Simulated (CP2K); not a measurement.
# 2-fluoropyridine: C 1s absorption

2-fluoropyridine (C₅H₄FN) as a free molecule: its C 1s excitations, computed by linear-response time-dependent DFT in CP2K (PBE with 45 % exact exchange, aug-cc-pVDZ basis) at a relaxed geometry; the core level is corrected by the GW2X method. Each line is drawn as a Gaussian of 0.6 eV full width. Dashed lines mark the ionisation thresholds.

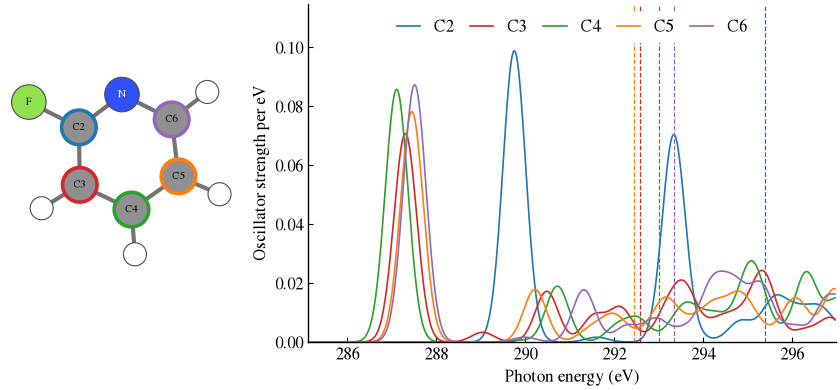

The first maxima lie at 287.1 eV for C4 (bonded to two C and H), 287.3 eV for C3 (bonded to two C and H), 287.5 eV for C5 (bonded to two C and H), 287.5 eV for C6 (bonded to C, N and H) and 289.8 eV for C2 (bonded to C, F and N). The level of C2 is the deepest: its ionisation energy, 295.4 eV, exceeds that of C5 by 2.9 eV. Against measured spectra such C 1s lines come out up to 2.5 eV too high, by how much varies from molecule to molecule. Vibrations aren't included. Lines above the threshold stand for a continuum and depend on the basis set.

Run time: 46 s on 2 threads of Arm Neoverse V1, shared host (CP2K, core-level spectrum, PBEh(45%), all-electron, C5H4FN, 11 atoms, basis aug-cc-pVDZ).
